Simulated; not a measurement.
# Run report: CH9BSi, nudged elastic band

CH9BSi, computed with RKS PBE0/def2-SVP.

One setting was made poor on purpose. It belongs to a series of runs on one base structure; here: band between the two ends.

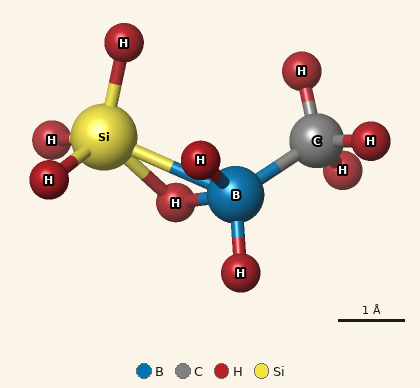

The starting structure (ball-and-stick view, seen at a tilt). Bond lengths as drawn: B–C 1.60 Å, B–H 1.21 to 1.32 Å, B–Si 2.20 Å, C–H 1.10 Å and H–Si 1.49 to 1.64 Å.

Input:
```yaml
crystal:
  periodic: [false, false, false]
  atoms:
    - { symbol: B, position_ang: [-0.414834, -0.307227, 0.672998] }
    - { symbol: C, position_ang: [0.216949, 0.492265, 1.904193] }
    - { symbol: H, position_ang: [-0.551203, 0.859102, 2.601942] }
    - { symbol: H, position_ang: [0.946275, -0.090731, 2.488633] }
    - { symbol: H, position_ang: [0.748268, 1.378312, 1.521436] }
    - { symbol: H, position_ang: [0.423742, -0.811085, -0.095661] }
    - { symbol: H, position_ang: [-1.271969, 0.183398, -0.033623] }
    - { symbol: Si, position_ang: [-0.19525, -2.491509, 0.666842] }
    - { symbol: H, position_ang: [-0.374693, -2.897863, -0.752403] }
    - { symbol: H, position_ang: [1.192877, -2.623824, 1.185172] }
    - { symbol: H, position_ang: [-1.04108, -3.418217, 1.496135] }
    - { symbol: H, position_ang: [-1.17658, -1.267418, 1.155836] }
basis:
  gaussian: { orbitals: def2-SVP }
hamiltonian:
  xc: pbe0
neb:
  order_check: false
  images: 7
  f_tol: 0.5
  max_iterations: 60
  final_atoms:
    - { symbol: B, position_ang: [-0.32610537, -0.65262973, -0.17363868] }
    - { symbol: C, position_ang: [0.10875297, 0.33196425, 2.34292982] }
    - { symbol: H, position_ang: [-0.53778422, 0.4032361, 1.44197276] }
    - { symbol: H, position_ang: [1.12250059, 0.0032841, 2.08497837] }
    - { symbol: H, position_ang: [0.14644394, 1.34358339, 2.7707393] }
    - { symbol: H, position_ang: [0.6618033, -0.08562492, -0.57675951] }
    - { symbol: H, position_ang: [-1.39493891, -0.11639442, -0.36212071] }
    - { symbol: Si, position_ang: [-0.24458907, -2.56458119, 0.46124215] }
    - { symbol: H, position_ang: [-0.38112838, -3.43879309, -0.75269625] }
    - { symbol: H, position_ang: [1.05166038, -2.92211847, 1.12159654] }
    - { symbol: H, position_ang: [-1.35420459, -2.93023962, 1.39890383] }
    - { symbol: H, position_ang: [-0.34990863, -0.3664834, 3.05435239] }
  initial_path:
    images:
      - { positions_ang: [[-0.414834, -0.307227, 0.672998], [0.216949, 0.492265, 1.904193], [-0.551203, 0.859102, 2.601942], [0.946275, -0.090731, 2.488633], [0.748268, 1.378312, 1.521436], [0.423742, -0.811085, -0.095661], [-1.271969, 0.183398, -0.033623], [-0.19525, -2.491509, 0.666842], [-0.374693, -2.897863, -0.752403], [1.192877, -2.623824, 1.185172], [-1.04108, -3.418217, 1.496135], [-1.17658, -1.267418, 1.155836]] }
      - { positions_ang: [[-0.34864144, -0.24486708, 0.49132996], [0.16984142, 0.38281108, 1.89936598], [-0.64189141, 0.57341975, 2.54244827], [0.92611214, -0.21653827, 2.42097408], [0.62012128, 1.30996149, 1.68549425], [0.52280022, -0.61814738, -0.25739955], [-1.26124762, 0.10136519, -0.16215504], [-0.20957315, -2.40390888, 0.69764939], [-0.50243068, -2.93073899, -0.60940647], [1.16899463, -2.62229098, 1.15804397], [-1.03975195, -3.09614425, 1.62762242], [-0.90183144, -1.22971868, 1.31753274]] }
      - { positions_ang: [[-0.28244888, -0.18250715, 0.30966193], [0.12273384, 0.27335716, 1.89453896], [-0.73257981, 0.28773749, 2.48295455], [0.90594929, -0.34234555, 2.35331515], [0.49197455, 1.24161098, 1.84955251], [0.62185843, -0.42520975, -0.41913811], [-1.25052624, 0.01933239, -0.29068709], [-0.2238963, -2.31630876, 0.72845677], [-0.63016835, -2.96361497, -0.46640994], [1.14511227, -2.62075797, 1.13091594], [-1.03842391, -2.7740715, 1.75910983], [-0.62708288, -1.19201937, 1.47922948]] }
      - { positions_ang: [[-0.21625633, -0.12014723, 0.12799389], [0.07562626, 0.16390324, 1.88971194], [-0.82326822, 0.00205524, 2.42346082], [0.88578643, -0.46815282, 2.28565623], [0.36382783, 1.17326047, 2.01361076], [0.72091665, -0.23227213, -0.58087666], [-1.23980486, -0.06270042, -0.41921913], [-0.23821945, -2.22870864, 0.75926416], [-0.75790603, -2.99649096, -0.3234134], [1.1212299, -2.61922495, 1.10378792], [-1.03709586, -2.45199876, 1.89059725], [-0.35233432, -1.15432005, 1.64092622]] }
      - { positions_ang: [[-0.15006377, -0.0577873, -0.05367415], [0.02851869, 0.05444932, 1.88488492], [-0.91395662, -0.28362702, 2.3639671], [0.86562357, -0.59396009, 2.21799731], [0.23568111, 1.10490996, 2.17766902], [0.81997486, -0.0393345, -0.74261522], [-1.22908349, -0.14473322, -0.54775117], [-0.2525426, -2.14110851, 0.79007155], [-0.8856437, -3.02936695, -0.18041687], [1.09734753, -2.61769194, 1.07665989], [-1.03576781, -2.12992601, 2.02208466], [-0.07758577, -1.11662073, 1.80262297]] }
      - { positions_ang: [[-0.19407417, -0.20649791, -0.08366528], [0.04857726, 0.12382805, 1.99939614], [-0.81991352, -0.11191124, 2.13346851], [0.92984282, -0.44464904, 2.18474257], [0.21337182, 1.16457832, 2.32593659], [0.78043197, -0.05090711, -0.70115129], [-1.27054734, -0.13764852, -0.50134356], [-0.25055422, -2.24697668, 0.7078642], [-0.75951487, -3.13172348, -0.32348672], [1.08592574, -2.69379857, 1.08789405], [-1.11537701, -2.33000441, 1.86628946], [-0.14566648, -0.9290864, 2.11555532]] }
      - { positions_ang: [[-0.23808457, -0.35520851, -0.11365641], [0.06863583, 0.19320679, 2.11390737], [-0.72587042, 0.05980454, 1.90296993], [0.99406208, -0.295338, 2.15148784], [0.19106252, 1.22424667, 2.47420416], [0.74088908, -0.06247971, -0.65968736], [-1.3120112, -0.13056382, -0.45493594], [-0.24856584, -2.35284485, 0.62565685], [-0.63338604, -3.23408002, -0.46655656], [1.07450396, -2.7699052, 1.09912821], [-1.1949862, -2.53008282, 1.71049425], [-0.2137472, -0.74155207, 2.42848768]] }
      - { positions_ang: [[-0.28209497, -0.50391912, -0.14364755], [0.0886944, 0.26258552, 2.22841859], [-0.63182732, 0.23152032, 1.67247134], [1.05828133, -0.14602695, 2.11823311], [0.16875323, 1.28391503, 2.62247173], [0.70134619, -0.07405232, -0.61822344], [-1.35347506, -0.12347912, -0.40852833], [-0.24657745, -2.45871302, 0.5434495], [-0.50725721, -3.33643656, -0.60962641], [1.06308217, -2.84601183, 1.11036238], [-1.27459539, -2.73016122, 1.55469904], [-0.28182792, -0.55401773, 2.74142003]] }
      - { positions_ang: [[-0.32610537, -0.65262973, -0.17363868], [0.10875297, 0.33196425, 2.34292982], [-0.53778422, 0.4032361, 1.44197276], [1.12250059, 0.0032841, 2.08497837], [0.14644394, 1.34358339, 2.7707393], [0.6618033, -0.08562492, -0.57675951], [-1.39493891, -0.11639442, -0.36212071], [-0.24458907, -2.56458119, 0.46124215], [-0.38112838, -3.43879309, -0.75269625], [1.05166038, -2.92211847, 1.12159654], [-1.35420459, -2.93023962, 1.39890383], [-0.34990863, -0.3664834, 3.05435239]] }
```

Run on 2 threads of Arm Neoverse V2, 24 GiB of memory available, shared host.

Launch command:
```bash
dft run input.yaml --threads 2 --pin off --max-ram 3072MiB --backend cpu --events-out ev --progress --plain --runs-dir out
```

Log:
```
Engine: dft, aarch64-unknown-linux-gnu
Functional definition: PBE0
  parameter a = 0.25
  parameter kappa = 0.804
  parameter beta = 0.06672455060314922
  exchange = (1 - a)*pbe_x(kappa = kappa, mu = beta*pi^2/3) + a*exact_x
  correlation = pbe_c(beta = beta)
995 factors; integrals over basis functions are off by at most 5.7e-4 eV
mean field evaluation 1: about -9722.0780 eV, gradient 4.3e1 eV
mean field evaluation 2: about -9720.0621 eV, gradient 4.9e1 eV
mean field evaluation 4: about -9726.9777 eV, gradient 7.0e-1 eV
mean field evaluation 8: about -9726.9935 eV, gradient 1.7e-2 eV
mean field -9726.99349610 eV, -357.4604177886 hartree, gradient 1.7e-5 eV, S^2 0.000000; 0 other end points of the search recorded, 0 dependent functions left out
the calculation of the forces begins
reference -9726.99352367 eV, -357.4604188020 hartree; 17, 17 occupied and 74, 74 virtual orbitals, 995 factors
995 factors; integrals over basis functions are off by at most 9.1e-4 eV
mean field evaluation 16: about -9723.0037 eV, gradient 3.6e1 eV
mean field -9726.49643388 eV, -357.4421510891 hartree, gradient 9.1e-6 eV, S^2 0.000000; 0 other end points of the search recorded, 0 dependent functions left out
[... from here on the field's lines of each further geometry are left out, up to the last ...]
NEB iter   1: max|band force component| = 2.024e1 eV/Å  barrier→ = 6.5121 eV  barrier← = 6.0151 eV  Δτ_max = 0.2000 Å  (211 SCF iters)
NEB iter   2: max|band force component| = 3.945e0 eV/Å  barrier→ = 4.0002 eV  barrier← = 3.5032 eV  Δτ_max = 0.2000 Å  (183 SCF iters)
NEB iter   3: max|band force component| = 2.349e0 eV/Å  barrier→ = 3.2105 eV  barrier← = 2.7135 eV  Δτ_max = 0.2000 Å  (182 SCF iters)
NEB iter   4: max|band force component| = 9.189e-1 eV/Å  barrier→ = 3.0316 eV  barrier← = 2.5345 eV  Δτ_max = 0.1961 Å  (183 SCF iters)
NEB iter   5: max|band force component| = 1.305e0 eV/Å  barrier→ = 2.9977 eV  barrier← = 2.5006 eV  Δτ_max = 0.1046 Å  (183 SCF iters)
NEB iter   6: max|band force component| = 7.450e-1 eV/Å  barrier→ = 2.8710 eV  barrier← = 2.3739 eV  Δτ_max = 0.0809 Å  (182 SCF iters)
NEB iter   7: max|band force component| = 6.606e-1 eV/Å  barrier→ = 2.8165 eV  barrier← = 2.3194 eV  Δτ_max = 0.1002 Å  (178 SCF iters)
the calculation of the forces begins
reference -9726.46938410 eV, -357.4411570279 hartree; 17, 17 occupied and 74, 74 virtual orbitals, 995 factors
996 factors; integrals over basis functions are off by at most 1.1e-3 eV
mean field evaluation 576: about -9724.2021 eV, gradient 1.7e-3 eV
mean field -9724.20214187 eV, -357.3578374129 hartree, gradient 1.3e-5 eV, S^2 0.000000; 1 other end points of the search recorded, 0 dependent functions left out
the calculation of the forces begins
reference -9724.20217049 eV, -357.3578384646 hartree; 17, 17 occupied and 74, 74 virtual orbitals, 996 factors
NEB iter   8: max|band force component| = 4.966e-1 eV/Å  barrier→ = 2.7914 eV  barrier← = 2.2943 eV  CI = image 5  Δτ_max = 0.0000 Å  (344 SCF iters)
```

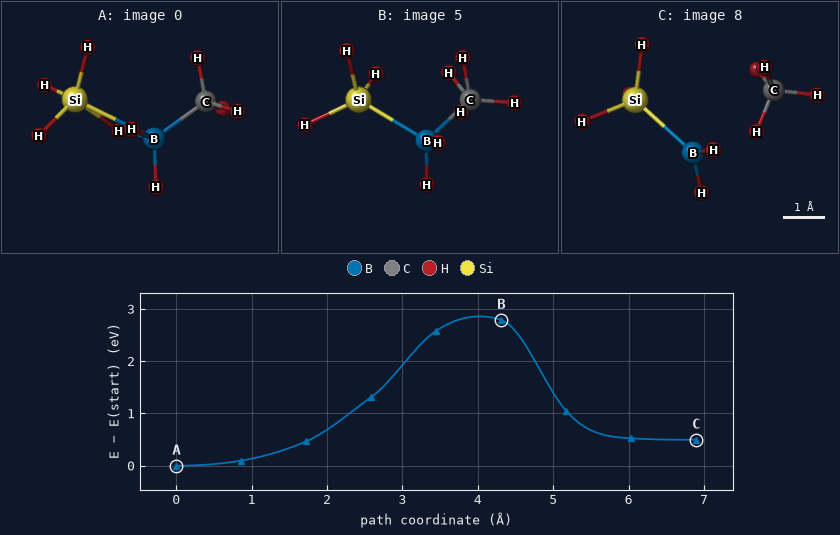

Images of the last band (counted from 0; ball-and-stick, seen at a tilt) above the energy along the path; the line is a cubic interpolation that uses the forces. The highest image is number 5, 2.791 eV above the start and 2.294 eV above the end (the climbing image); the end lies 0.497 eV above the start. The path is 6.89 Å long. The band converged in 8 iterations.

```
Total energy: -9724.20217049 eV, -357.3578384646 hartree
Atom 0 at    -0.100934    -0.349810     0.150247 Å, force    -0.003879     0.112415    -0.126701 eV/Å
Atom 1 at     0.034122     0.156411     1.725306 Å, force     0.267448     0.083633     0.147994 eV/Å
Atom 2 at    -1.051610    -0.030366     2.038644 Å, force    -0.214439    -0.152584    -0.172406 eV/Å
Atom 3 at     0.884103    -0.394262     2.204494 Å, force     0.000325    -0.040547    -0.161279 eV/Å
Atom 4 at     0.134723     1.184110     2.111482 Å, force    -0.024563    -0.008377     0.094769 eV/Å
Atom 5 at     0.876291     0.049913    -0.457719 Å, force     0.033671    -0.037179    -0.060521 eV/Å
Atom 6 at    -1.156563     0.047396    -0.320659 Å, force    -0.012034     0.008872    -0.044438 eV/Å
Atom 7 at    -0.147511    -2.334197     0.486055 Å, force    -0.077541    -0.089017     0.021300 eV/Å
Atom 8 at    -0.966706    -3.318673    -0.294759 Å, force     0.024033     0.042688    -0.020804 eV/Å
Atom 9 at     1.179745    -2.996778     0.764966 Å, force    -0.047979     0.003877     0.006872 eV/Å
Atom 10 at    -0.802417    -2.325927     1.894454 Å, force     0.074819    -0.205330     0.003159 eV/Å
Atom 11 at    -0.380740    -0.682614     2.508989 Å, force    -0.019861     0.281550     0.312053 eV/Å
Dipole moment:    -0.035707     0.418864     0.968795 e Å
this run last wrote the band of iteration 8 to [file]
```

The last band as extended XYZ (Å, eV, eV/Å):
```
12
Properties=species:S:1:pos:R:3:forces:R:3 image=0 energy=-9726.99350
B    -0.4148   -0.3072    0.6730    0.0095   0.0066  -0.0072
C     0.2169    0.4923    1.9042   -0.0047  -0.0189  -0.0154
H    -0.5512    0.8591    2.6019   -0.0154   0.0055   0.0091
H     0.9463   -0.0907    2.4886    0.0128  -0.0050   0.0067
H     0.7483    1.3783    1.5214    0.0034   0.0109  -0.0050
H     0.4237   -0.8111   -0.0957   -0.0123   0.0044   0.0070
H    -1.2720    0.1834   -0.0336    0.0015   0.0026  -0.0017
Si   -0.1953   -2.4915    0.6668    0.0264  -0.0013  -0.0019
H    -0.3747   -2.8979   -0.7524   -0.0058   0.0049   0.0046
H     1.1929   -2.6238    1.1852    0.0009  -0.0077   0.0000
H    -1.0411   -3.4182    1.4961   -0.0097   0.0172  -0.0003
H    -1.1766   -1.2674    1.1558   -0.0066  -0.0191   0.0041
12
Properties=species:S:1:pos:R:3:forces:R:3 image=1 energy=-9726.89569
B    -0.2548   -0.2639    0.5797   -0.0704  -0.0546   0.0764
C     0.1593    0.4920    1.9293    0.0189   0.0068   0.0020
H    -0.7164    0.6278    2.5852    0.0479   0.0624   0.0153
H     0.9318   -0.0311    2.5159    0.0234   0.0107  -0.0009
H     0.5469    1.4995    1.7080    0.0225  -0.0274  -0.0474
H     0.6485   -0.7387   -0.1166   -0.0771  -0.1116   0.0107
H    -1.1107    0.1945   -0.1523    0.0101   0.0300   0.0044
Si   -0.2122   -2.5302    0.6857    0.0167   0.0507   0.0143
H    -0.7402   -2.9783   -0.6295    0.0870   0.0343  -0.0234
H     1.2367   -2.7908    0.8794    0.0141   0.0325   0.0451
H    -0.9367   -3.2530    1.7844    0.0167  -0.0856  -0.0671
H    -1.0497   -1.2226    1.0424   -0.1099   0.0518  -0.0293
12
Properties=species:S:1:pos:R:3:forces:R:3 image=2 energy=-9726.52564
B    -0.1242   -0.1759    0.4482   -0.0345   0.1436   0.0721
C     0.0831    0.4647    1.9153    0.0506   0.1440   0.0284
H    -0.8401    0.3927    2.5171    0.0826   0.1692   0.0009
H     0.8788   -0.0483    2.4834    0.0222   0.1310  -0.0308
H     0.3520    1.5273    1.8413    0.0435   0.1204   0.0173
H     0.8723   -0.4097   -0.2192   -0.0558  -0.2351   0.0764
H    -1.1123    0.1181   -0.2001    0.0585   0.0848   0.0131
Si   -0.2459   -2.5980    0.6956   -0.0563  -0.1013   0.1238
H    -0.9729   -3.1068   -0.4943    0.0677   0.1140  -0.0620
H     1.1912   -2.9510    0.7471    0.0455   0.0591  -0.0384
H    -0.9241   -3.0202    1.9543   -0.0025  -0.4557   0.0233
H    -0.6554   -1.1876    1.1226   -0.2217  -0.1739  -0.2240
12
Properties=species:S:1:pos:R:3:forces:R:3 image=3 energy=-9725.67764
B    -0.1181   -0.3368    0.3255   -0.2768   0.0522   0.1032
C     0.0156    0.3057    1.9192   -0.0449   0.0996   0.1644
H    -0.9090    0.2095    2.5092    0.0530   0.1677   0.2105
H     0.8423   -0.1620    2.4765   -0.0080   0.1727   0.0970
H     0.2332    1.3670    1.7965   -0.0127   0.2853  -0.1516
H     0.9153   -0.1381   -0.2794    0.0859  -0.3327   0.2621
H    -1.1532    0.0044   -0.2157    0.0257  -0.0589   0.1282
Si   -0.1993   -2.4475    0.5706   -0.1367  -0.3668   0.1486
H    -1.0252   -3.2306   -0.3831   -0.0299   0.1333  -0.1541
H     1.1612   -3.0204    0.7626    0.0431  -0.0007  -0.0757
H    -0.8687   -2.5403    1.9289   -0.0328  -0.6239   0.0188
H    -0.3914   -1.0057    1.4006    0.3341   0.4722  -0.7514
12
Properties=species:S:1:pos:R:3:forces:R:3 image=4 energy=-9724.40986
B    -0.0761   -0.3448    0.1699   -0.0483   0.1133   0.2906
C     0.0182    0.1183    1.8170    0.4508   0.4427  -0.2067
H    -0.9473    0.1008    2.3883    0.0656   0.0951   0.5559
H     0.8638   -0.2773    2.4031    0.0434   0.1386   0.3370
H     0.1661    1.2087    1.8503   -0.1905   0.0472  -0.2711
H     0.8864    0.0801   -0.4323    0.1123   0.0094  -0.0598
H    -1.1520    0.0450   -0.2630   -0.0007  -0.0186   0.0463
Si   -0.1262   -2.3269    0.4379    0.0145  -0.0187  -0.0773
H    -1.0075   -3.3265   -0.2496   -0.0402  -0.0161   0.1086
H     1.1505   -3.0364    0.8026   -0.1089  -0.0280   0.0941
H    -0.7880   -2.2017    1.9178    0.1274  -0.0298  -0.0471
H    -0.4853   -1.0340    1.9694   -0.4253  -0.7350  -0.7705
12
Properties=species:S:1:pos:R:3:forces:R:3 image=5 energy=-9724.20214
B    -0.1009   -0.3498    0.1502   -0.0039   0.1124  -0.1267
C     0.0341    0.1564    1.7253    0.2674   0.0836   0.1480
H    -1.0516   -0.0304    2.0386   -0.2144  -0.1526  -0.1724
H     0.8841   -0.3943    2.2045    0.0003  -0.0405  -0.1613
H     0.1347    1.1841    2.1115   -0.0246  -0.0084   0.0948
H     0.8763    0.0499   -0.4577    0.0337  -0.0372  -0.0605
H    -1.1566    0.0474   -0.3207   -0.0120   0.0089  -0.0444
Si   -0.1475   -2.3342    0.4861   -0.0775  -0.0890   0.0213
H    -0.9667   -3.3187   -0.2948    0.0240   0.0427  -0.0208
H     1.1797   -2.9968    0.7650   -0.0480   0.0039   0.0069
H    -0.8024   -2.3259    1.8945    0.0748  -0.2053   0.0032
H    -0.3807   -0.6826    2.5090   -0.0199   0.2816   0.3121
12
Properties=species:S:1:pos:R:3:forces:R:3 image=6 energy=-9725.94265
B    -0.1474   -0.4331    0.0767   -0.1278  -0.2272  -0.2567
C    -0.0080    0.1276    2.0794   -0.1938   0.0983   0.7837
H    -0.9451    0.0022    1.4887    0.4934   0.0516  -1.2771
H     0.9535   -0.3644    1.9553    0.2015   0.0410  -0.7137
H     0.1033    1.1962    2.2740    0.0055   0.0236   0.3920
H     0.8604    0.0915   -0.3470   -0.0775   0.1052   0.2294
H    -1.1815    0.0423   -0.3392   -0.1205   0.0013  -0.0142
Si   -0.1554   -2.3973    0.5159   -0.0857  -0.1797   0.0649
H    -0.9163   -3.3269   -0.3708    0.0185  -0.0123  -0.1228
H     1.2064   -2.9812    0.7602    0.0032  -0.0060  -0.0450
H    -0.8411   -2.4382    1.8584   -0.0429  -0.3079  -0.0115
H    -0.4263   -0.5136    2.8600   -0.0737   0.4121   0.9710
12
Properties=species:S:1:pos:R:3:forces:R:3 image=7 energy=-9726.46935
B    -0.2333   -0.5653   -0.0720   -0.0026  -0.0134  -0.0261
C     0.0259    0.2313    2.2573   -0.0232   0.0394  -0.0274
H    -0.6759    0.2753    1.3841    0.0536   0.0252   0.0205
H     0.9913   -0.2320    2.0276    0.0089   0.0248   0.0221
H     0.1791    1.2774    2.5514    0.0118   0.0137   0.0361
H     0.7611    0.0270   -0.4193   -0.0109  -0.0070  -0.0071
H    -1.2985   -0.0644   -0.3621   -0.0197  -0.0163  -0.0035
Si   -0.1842   -2.5043    0.4861   -0.0143  -0.0296  -0.0095
H    -0.7083   -3.3826   -0.6093    0.0139  -0.0055  -0.0257
H     1.1896   -2.9867    0.8425   -0.0032  -0.0091   0.0018
H    -1.0537   -2.7298    1.6881   -0.0146  -0.0417  -0.0148
H    -0.4908   -0.3407    3.0371    0.0004   0.0196   0.0337
12
Properties=species:S:1:pos:R:3:forces:R:3 image=8 energy=-9726.49643
B    -0.3261   -0.6526   -0.1736   -0.0032   0.0020   0.0122
C     0.1088    0.3320    2.3429    0.0135   0.0086   0.0089
H    -0.5378    0.4032    1.4420   -0.0059  -0.0060   0.0003
H     1.1225    0.0033    2.0850   -0.0103   0.0024   0.0070
H     0.1464    1.3436    2.7707    0.0019  -0.0121  -0.0068
H     0.6618   -0.0856   -0.5768    0.0025   0.0005  -0.0017
H    -1.3949   -0.1164   -0.3621    0.0001  -0.0023  -0.0019
Si   -0.2446   -2.5646    0.4612    0.0021  -0.0097  -0.0043
H    -0.3811   -3.4388   -0.7527   -0.0023   0.0033  -0.0053
H     1.0517   -2.9221    1.1216   -0.0002   0.0030   0.0023
H    -1.3542   -2.9302    1.3989    0.0015   0.0035   0.0031
H    -0.3499   -0.3665    3.0544    0.0002   0.0066  -0.0139
```

Summary:

```tsv
quantity	value
outcome	converged
highest image above the start	2.791 eV
highest image above the end	2.294 eV
wall time	92 s (CPU time 3 min)
peak memory	0.18 GiB
```

A deliberately poor setting: loose force. Whether the highest image is a saddle point, and of what order, was not checked.
